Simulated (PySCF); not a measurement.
# CH₂F₄SeSi: core binding energies at several levels of theory

Aim: compute the core binding energies of CH₂F₄SeSi (`FC[Se][Si](F)(F)F`) at several levels, and see how far they spread and what each costs.

Programs: PySCF 2.14.0, with density-fitted response routines of our own. Each step states its level of theory. These are calculated values for one molecule in the gas phase, unless marked as measured. Atoms are numbered from 0 throughout.

### 1 The starting structure

9 atoms, charge 0, multiplicity 1; geometry from: GFN2-xTB. The atoms were then displaced at random by about 0.01 Å, so the start is not that level's minimum.

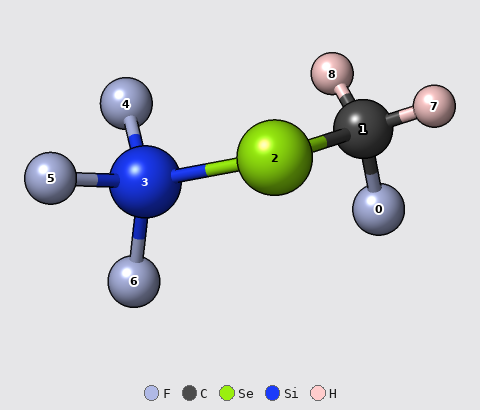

The starting geometry (fluorine light blue, carbon dark grey, selenium green, silicon blue, hydrogen pink), atoms numbered; sticks join atoms by distance.

### 2 Geometry optimisation at PBE0-D3(BJ)/def2-SVP

Job settings and geometry (Å):

```
{"job": {"xc": "PBE0", "basis": "def2-SVP", "d3": "d3bj", "grid": 1, "shake": 0.01, "kind": "geom"}, "charge": 0, "multiplicity": 1}
F      1.492490    -1.375440     0.266720
C      1.631620    -0.197730    -0.419740
Se     0.427900     1.211390     0.308840
Si    -1.448870     0.318710    -0.303860
F     -1.466170    -0.227910    -1.802620
F     -2.643540     1.393250    -0.236840
F     -2.016350    -0.917560     0.528450
H      2.685940     0.145170    -0.294470
H      1.394790    -0.367030    -1.449070
```

Command:

```console
$ OMP_NUM_THREADS=1 python probes_run.py task.json out
```

This one command runs all jobs of the session in turn.

The program printed:

```text
step   0  E = -3128.37233372  max force = 0.035927
step   1  E = -3128.37752598  max force = 0.006995
step   2  E = -3128.37802704  max force = 0.002173
step   3  E = -3128.37809988  max force = 0.000666
step   4  E = -3128.37820521  max force = 0.002299
step   5  E = -3128.37829612  max force = 0.002129
step   6  E = -3128.37717198  max force = 0.004186
step   7  E = -3128.37789992  max force = 0.002432
step   8  E = -3128.37831287  max force = 0.001671
step   9  E = -3128.37837006  max force = 0.000852
step  10  E = -3128.37837849  max force = 0.000425
optimisation converged
```

Run time: 46 s. Hardware: 1 thread of AMD EPYC 9R45, shared host; peak memory 0.55 GiB.

Step by step: (the energy doesn't fall at every step)

| step | energy from step 0 (eV) | largest force component (eV/Å) |
| --- | --- | --- |
| 0 | 0.0000 | 1.8474 |
| 1 | -0.1413 | 0.3597 |
| 2 | -0.1549 | 0.1117 |
| 3 | -0.1569 | 0.0342 |
| 4 | -0.1598 | 0.1182 |
| 5 | -0.1622 | 0.1095 |
| 6 | -0.1317 | 0.2153 |
| 7 | -0.1515 | 0.1251 |
| 8 | -0.1627 | 0.0859 |
| 9 | -0.1643 | 0.0438 |
| 10 | -0.1645 | 0.0219 |

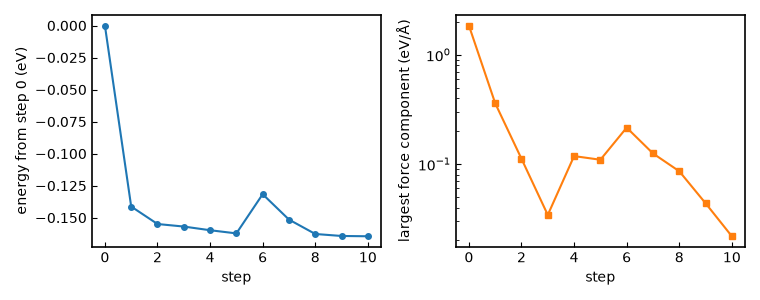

Energy and force, step by step.

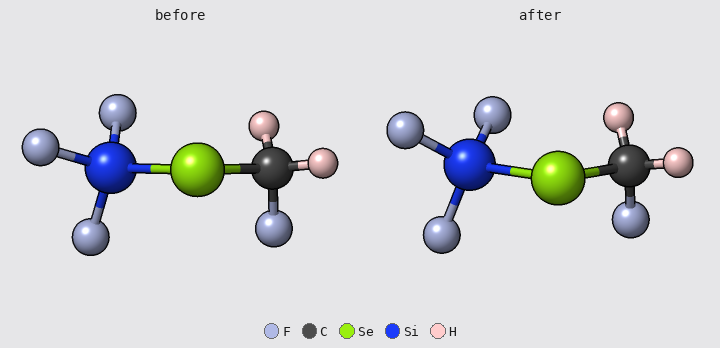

The geometry before (left) and after (right).

Distances of close pairs at the start and the end, largest changes first:

| bond | before (Å) | after (Å) | change (Å) |
| --- | --- | --- | --- |
| Se2–Si3 | 2.167 | 2.234 | +0.067 |
| C1–H8 | 1.070 | 1.099 | +0.029 |
| C1–Se2 | 1.991 | 1.970 | -0.021 |
| F0–C1 | 1.370 | 1.351 | -0.020 |
| C1–H7 | 1.116 | 1.101 | -0.015 |
| Si3–F4 | 1.595 | 1.605 | +0.009 |
| Si3–F5 | 1.608 | 1.600 | -0.008 |
| Si3–F6 | 1.595 | 1.599 | +0.004 |

The end geometry stands in the next job.

| at the end point | value |
| --- | --- |
| point group (found at 0.08 Å tolerance) | C1 |
| rotational constants (GHz, main isotopes) | 1.978, 1.115, 0.894 |
| dipole moment (D) | 2.55 |

### 3 X-ray photoelectron lines: SCAN, X2C

Job settings and geometry (Å):

```
{"job": {"kind": "xps"}, "charge": 0, "multiplicity": 1}
F      1.424896    -1.451299     0.102955
C      1.582464    -0.207634    -0.399647
Se     0.446930     1.113755     0.520144
Si    -1.461598     0.297696    -0.305407
F     -1.182530    -0.370165    -1.737658
F     -2.535715     1.469423    -0.486754
F     -2.158588    -0.816893     0.605204
H      2.610806     0.147291    -0.232501
H      1.331531    -0.199333    -1.469153
```

Level: delta-SCF UKS SCAN, pcX-2 on the ionised atom, pcseg-1 elsewhere, spin-free X2C.

The program printed:

```text
ground state, core basis on atom 0 (F), 156 functions
  cycle   1  E = -3152.44628492  |g| = 9.21e-01
  cycle   2  E = -3152.14866880  |g| = 1.68e+00
  cycle   3  E = -3152.58171065  |g| = 1.02e-01
  cycle   4  E = -3152.58366873  |g| = 5.55e-02
  cycle   5  E = -3152.58440760  |g| = 1.50e-02
  cycle   6  E = -3152.58444918  |g| = 4.54e-03
  cycle   7  E = -3152.58445235  |g| = 1.57e-03
  cycle   8  E = -3152.58445101  |g| = 3.93e-04
  E(ground) = -3152.61220916 Eh
hole in F 1s of atom 0
  cycle   1  E = -3126.20125176  |g| = 2.58e+00
  cycle   2  E = -3125.20055528  |g| = 2.50e+00
  cycle   3  E = -3126.58016392  |g| = 8.99e-01
  cycle   4  E = -3126.94182276  |g| = 5.21e-01
  cycle   5  E = -3127.09321755  |g| = 8.95e-02
  cycle   6  E = -3127.09574820  |g| = 5.99e-02
  cycle   7  E = -3127.09690646  |g| = 1.19e-02
  cycle   8  E = -3127.09695497  |g| = 4.36e-03
  cycle   9  E = -3127.09696159  |g| = 1.68e-03
  cycle  10  E = -3127.09696349  |g| = 5.42e-04
  cycle  11  E = -3127.09696324  |g| = 2.58e-04
  E(ion) = -3127.13114976 Eh   <S^2> = 0.7576   hole on atom = 1.000   binding energy = 693.375 eV
ground state, core basis on atom 1 (C), 156 functions
  cycle   1  E = -3152.54384955  |g| = 8.87e-02
  cycle   2  E = -3152.54227860  |g| = 1.21e-01
  cycle   3  E = -3152.54451233  |g| = 2.12e-02
  cycle   4  E = -3152.54458806  |g| = 4.45e-03
  cycle   5  E = -3152.54459177  |g| = 1.16e-03
  cycle   6  E = -3152.54459172  |g| = 1.60e-04
  E(ground) = -3152.56983215 Eh
hole in C 1s of atom 1
  cycle   1  E = -3141.15928466  |g| = 1.50e+00
  cycle   2  E = -3138.41906036  |g| = 2.59e+00
  cycle   3  E = -3141.13133776  |g| = 1.10e+00
  cycle   4  E = -3141.64788105  |g| = 4.89e-01
  cycle   5  E = -3141.71703973  |g| = 1.73e-01
  cycle   6  E = -3141.72814302  |g| = 4.23e-02
  cycle   7  E = -3141.72896930  |g| = 1.44e-02
  cycle   8  E = -3141.72902674  |g| = 8.06e-03
  cycle   9  E = -3141.72905469  |g| = 2.05e-03
  cycle  10  E = -3141.72905829  |g| = 1.30e-03
  cycle  11  E = -3141.72905874  |g| = 8.14e-04
  cycle  12  E = -3141.72905795  |g| = 2.87e-04
  E(ion) = -3141.75547437 Eh   <S^2> = 0.7752   hole on atom = 1.000   binding energy = 294.274 eV
ground state, core basis on atom 3 (Si), 167 functions
  cycle   1  E = -3152.66280601  |g| = 2.98e-01
  cycle   2  E = -3152.66251332  |g| = 9.51e-02
  cycle   3  E = -3152.66213242  |g| = 9.70e-02
  cycle   4  E = -3152.66390740  |g| = 1.78e-02
  cycle   5  E = -3152.66395726  |g| = 3.18e-03
  cycle   6  E = -3152.66396238  |g| = 2.40e-04
  E(ground) = -3152.64834393 Eh
hole in Si 1s of atom 3
  cycle   1  E = -3083.60419570  |g| = 4.35e+00
  cycle   2  E = -3082.63985639  |g| = 2.63e+00
  cycle   3  E = -3083.49758286  |g| = 1.34e+00
  cycle   4  E = -3084.57198505  |g| = 4.13e-01
  cycle   5  E = -3084.61700227  |g| = 2.37e-01
  cycle   6  E = -3084.63933703  |g| = 7.50e-02
  cycle   7  E = -3084.64156019  |g| = 2.23e-02
  cycle   8  E = -3084.64180732  |g| = 1.14e-02
  cycle   9  E = -3084.64185175  |g| = 1.88e-03
  cycle  10  E = -3084.64185123  |g| = 1.17e-03
  cycle  11  E = -3084.64185256  |g| = 6.96e-04
  cycle  12  E = -3084.64185190  |g| = 1.43e-04
  E(ion) = -3084.63696317 Eh   <S^2> = 0.7522   hole on atom = 1.000   binding energy = 1850.684 eV
hole in Si 2p of atom 3
  cycle   1  E = -3148.27565451  |g| = 1.24e+00
  cycle   2  E = -3147.60233815  |g| = 1.55e+00
  cycle   3  E = -3148.43164529  |g| = 5.11e-01
  cycle   4  E = -3148.58333010  |g| = 1.15e-01
  cycle   5  E = -3148.58850824  |g| = 5.43e-02
  cycle   6  E = -3148.58939536  |g| = 2.42e-02
  cycle   7  E = -3148.58958891  |g| = 5.16e-03
  cycle   8  E = -3148.58959206  |g| = 3.50e-03
  cycle   9  E = -3148.58959882  |g| = 5.86e-04
  cycle  10  E = -3148.58959883  |g| = 1.92e-04
  E(ion) = -3148.58709406 Eh   <S^2> = 0.7520   hole on atom = 1.003   binding energy = 110.512 eV
  2p3/2 = 110.327 eV   2p1/2 = 110.953 eV
ground state, core basis on atom 4 (F), 156 functions
  cycle   1  E = -3152.58447965  |g| = 1.30e-01
  cycle   2  E = -3152.58315837  |g| = 1.13e-01
  cycle   3  E = -3152.58459342  |g| = 6.54e-02
  cycle   4  E = -3152.58520230  |g| = 8.64e-03
  cycle   5  E = -3152.58522903  |g| = 1.28e-03
  cycle   6  E = -3152.58522763  |g| = 3.94e-04
  E(ground) = -3152.61325028 Eh
hole in F 1s of atom 4
  cycle   1  E = -3126.20083280  |g| = 2.58e+00
  cycle   2  E = -3126.03394760  |g| = 2.17e+00
  cycle   3  E = -3126.98774400  |g| = 4.56e-01
  cycle   4  E = -3127.00929139  |g| = 3.80e-01
  cycle   5  E = -3127.09242316  |g| = 4.12e-02
  cycle   6  E = -3127.09286541  |g| = 2.79e-02
  cycle   7  E = -3127.09313282  |g| = 6.11e-03
  cycle   8  E = -3127.09314871  |g| = 2.06e-03
  cycle   9  E = -3127.09315058  |g| = 9.63e-04
  cycle  10  E = -3127.09315147  |g| = 3.23e-04
  E(ion) = -3127.12808250 Eh   <S^2> = 0.7568   hole on atom = 1.000   binding energy = 693.487 eV
```

Run time: 13 s. Hardware: 1 thread of AMD EPYC 9R45, shared host; peak memory 0.63 GiB.

The holes in one table. −ε is the ground-state orbital energy:

| hole | stands for | environment | ΔSCF (eV; 2p as the shell's mean) | −ε (eV) | ⟨S²⟩ |
| --- | --- | --- | --- | --- | --- |
| F1s on F0 | F0 | fluorine on an sp3 carbon | 693.37 | 667.5 | 0.758 |
| C1s on C1 | C1 | sp3 CH2 bonded to F and Se | 294.27 | 277.5 | 0.775 |
| Si1s on Si3 | Si3 | silicon bonded to 3 F, Se | 1850.68 | 1797.0 | 0.752 |
| Si2p on Si3 | Si3 | silicon bonded to 3 F, Se | 110.54 | 99.5 | 0.752 |
| F1s on F4 | F4, F5, F6 | fluorine bonded to Si | 693.49 | 667.5 | 0.757 |

Each hole run stands for the others of its class of like atoms.

With the spin-orbit splitting: Si3 2p3/2 110.33, 2p1/2 110.95 eV. The table gives each 2p level as the mean over the whole 2p shell (two parts 2p3/2, one part 2p1/2), which differs a little from the single hole in the log.

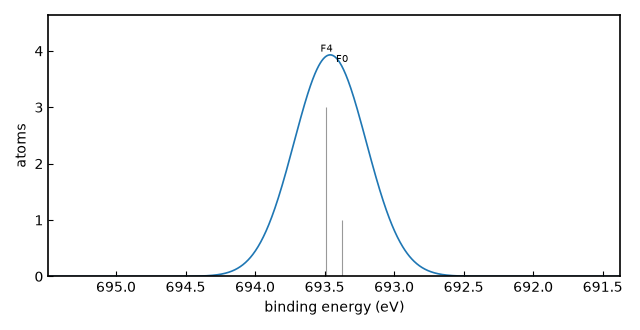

The F1s photoelectron lines, weighted by the number of atoms. Lines are broadened to a width of 0.60 eV (Gaussian).

### 4 Core-electron binding energies: B3LYP, X2C

Same as in step 3 but for these lines:

```diff
@@ -1,2 +1,2 @@
-{"job": {"kind": "xps"}, "charge": 0, "multiplicity": 1}
+{"job": {"kind": "xps", "xc": "B3LYP"}, "charge": 0, "multiplicity": 1}
 F      1.424896    -1.451299     0.102955
```

Level: delta-SCF UKS B3LYP, pcX-2 on the ionised atom, pcseg-1 elsewhere, spin-free X2C.

The program printed:

```text
ground state, core basis on atom 0 (F), 156 functions
  cycle   1  E = -3152.47667589  |g| = 9.31e-01
  cycle   2  E = -3152.25602263  |g| = 1.52e+00
  cycle   3  E = -3152.62445882  |g| = 6.97e-02
  cycle   4  E = -3152.62533354  |g| = 3.67e-02
  cycle   5  E = -3152.62566075  |g| = 8.95e-03
  cycle   6  E = -3152.62567085  |g| = 2.74e-03
  cycle   7  E = -3152.62567629  |g| = 4.05e-04
  E(ground) = -3152.62793889 Eh
hole in F 1s of atom 0
  cycle   1  E = -3126.25432067  |g| = 2.60e+00
  cycle   2  E = -3125.64473738  |g| = 2.40e+00
  cycle   3  E = -3126.86475395  |g| = 7.07e-01
  cycle   4  E = -3127.03535463  |g| = 4.66e-01
  cycle   5  E = -3127.15555962  |g| = 5.02e-02
  cycle   6  E = -3127.15639479  |g| = 3.00e-02
  cycle   7  E = -3127.15673172  |g| = 7.06e-03
  cycle   8  E = -3127.15674719  |g| = 1.85e-03
  cycle   9  E = -3127.15674993  |g| = 6.06e-04
  cycle  10  E = -3127.15674993  |g| = 2.09e-04
  E(ion) = -3127.15913261 Eh   <S^2> = 0.7552   hole on atom = 1.000   binding energy = 693.042 eV
ground state, core basis on atom 1 (C), 156 functions
  cycle   1  E = -3152.57885932  |g| = 6.97e-02
  cycle   2  E = -3152.57800833  |g| = 9.13e-02
  cycle   3  E = -3152.57939053  |g| = 1.08e-02
  cycle   4  E = -3152.57941063  |g| = 1.57e-03
  cycle   5  E = -3152.57941203  |g| = 4.22e-04
  E(ground) = -3152.58180502 Eh
hole in C 1s of atom 1
  cycle   1  E = -3141.20054711  |g| = 1.51e+00
  cycle   2  E = -3139.17167102  |g| = 2.46e+00
  cycle   3  E = -3141.55185768  |g| = 6.45e-01
  cycle   4  E = -3141.71056917  |g| = 3.84e-01
  cycle   5  E = -3141.75927162  |g| = 1.11e-01
  cycle   6  E = -3141.76392831  |g| = 1.89e-02
  cycle   7  E = -3141.76408610  |g| = 6.25e-03
  cycle   8  E = -3141.76410490  |g| = 3.55e-03
  cycle   9  E = -3141.76411011  |g| = 1.09e-03
  cycle  10  E = -3141.76411150  |g| = 5.60e-04
  cycle  11  E = -3141.76411132  |g| = 2.29e-04
  E(ion) = -3141.76655511 Eh   <S^2> = 0.7648   hole on atom = 1.000   binding energy = 294.298 eV
ground state, core basis on atom 3 (Si), 167 functions
  cycle   1  E = -3152.66967690  |g| = 1.79e-01
  cycle   2  E = -3152.66961291  |g| = 8.24e-02
  cycle   3  E = -3152.67011595  |g| = 5.55e-02
  cycle   4  E = -3152.67071773  |g| = 1.23e-02
  cycle   5  E = -3152.67074114  |g| = 2.19e-03
  cycle   6  E = -3152.67074512  |g| = 1.57e-04
  E(ground) = -3152.67380679 Eh
hole in Si 1s of atom 3
  cycle   1  E = -3083.65219184  |g| = 4.39e+00
  cycle   2  E = -3083.34441319  |g| = 2.35e+00
  cycle   3  E = -3083.97777191  |g| = 1.13e+00
  cycle   4  E = -3084.65847997  |g| = 3.42e-01
  cycle   5  E = -3084.70085418  |g| = 1.32e-01
  cycle   6  E = -3084.70747157  |g| = 3.62e-02
  cycle   7  E = -3084.70803526  |g| = 7.46e-03
  cycle   8  E = -3084.70806269  |g| = 3.91e-03
  cycle   9  E = -3084.70806633  |g| = 4.96e-04
  E(ion) = -3084.71108741 Eh   <S^2> = 0.7517   hole on atom = 1.000   binding energy = 1849.360 eV
hole in Si 2p of atom 3
  cycle   1  E = -3148.29301285  |g| = 1.24e+00
  cycle   2  E = -3147.94683305  |g| = 1.33e+00
  cycle   3  E = -3148.51728731  |g| = 4.14e-01
  cycle   4  E = -3148.60670955  |g| = 8.14e-02
  cycle   5  E = -3148.60849476  |g| = 4.53e-02
  cycle   6  E = -3148.60927884  |g| = 7.64e-03
  cycle   7  E = -3148.60930179  |g| = 1.24e-03
  cycle   8  E = -3148.60930444  |g| = 8.87e-04
  cycle   9  E = -3148.60930354  |g| = 2.00e-04
  E(ion) = -3148.61240172 Eh   <S^2> = 0.7521   hole on atom = 1.003   binding energy = 110.516 eV
  2p3/2 = 110.331 eV   2p1/2 = 110.952 eV
ground state, core basis on atom 4 (F), 156 functions
  cycle   1  E = -3152.62667115  |g| = 9.17e-02
  cycle   2  E = -3152.62619627  |g| = 7.47e-02
  cycle   3  E = -3152.62691366  |g| = 3.76e-02
  cycle   4  E = -3152.62711870  |g| = 5.37e-03
  cycle   5  E = -3152.62712485  |g| = 8.31e-04
  cycle   6  E = -3152.62712811  |g| = 2.55e-04
  E(ground) = -3152.62939855 Eh
hole in F 1s of atom 4
  cycle   1  E = -3126.25466921  |g| = 2.60e+00
  cycle   2  E = -3126.24035520  |g| = 2.11e+00
  cycle   3  E = -3127.10671121  |g| = 3.38e-01
  cycle   4  E = -3127.11896907  |g| = 2.59e-01
  cycle   5  E = -3127.15392345  |g| = 2.29e-02
  cycle   6  E = -3127.15401252  |g| = 1.43e-02
  cycle   7  E = -3127.15410853  |g| = 2.26e-03
  cycle   8  E = -3127.15411230  |g| = 6.70e-04
  cycle   9  E = -3127.15411142  |g| = 3.50e-04
  E(ion) = -3127.15626427 Eh   <S^2> = 0.7545   hole on atom = 1.000   binding energy = 693.159 eV
```

Run time: 24 s. Hardware: 1 thread of AMD EPYC 9R45, shared host; peak memory 0.75 GiB.

The holes in one table. −ε is the ground-state orbital energy:

| hole | stands for | environment | ΔSCF (eV; 2p as the shell's mean) | −ε (eV) | ⟨S²⟩ |
| --- | --- | --- | --- | --- | --- |
| F1s on F0 | F0 | fluorine on an sp3 carbon | 693.04 | 672.9 | 0.755 |
| C1s on C1 | C1 | sp3 CH2 bonded to F and Se | 294.30 | 280.7 | 0.765 |
| Si1s on Si3 | Si3 | silicon bonded to 3 F, Se | 1849.36 | 1806.5 | 0.752 |
| Si2p on Si3 | Si3 | silicon bonded to 3 F, Se | 110.54 | 102.0 | 0.752 |
| F1s on F4 | F4, F5, F6 | fluorine bonded to Si | 693.16 | 672.9 | 0.755 |

Each hole run stands for the others of its class of like atoms.

With the spin-orbit splitting: Si3 2p3/2 110.33, 2p1/2 110.95 eV. The table gives each 2p level as the mean over the whole 2p shell (two parts 2p3/2, one part 2p1/2), which differs a little from the single hole in the log.

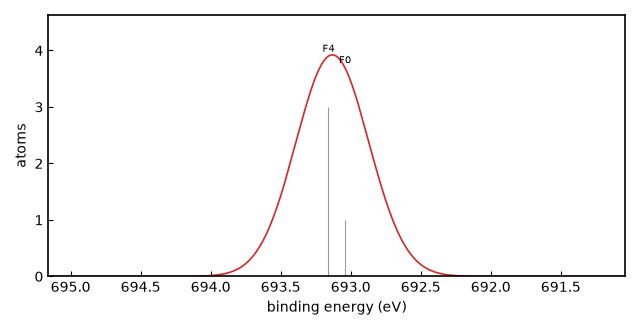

The F1s photoelectron lines, weighted by the number of atoms. Lines are broadened to a width of 0.60 eV (Gaussian).

(Continued in part 2 of 4.)
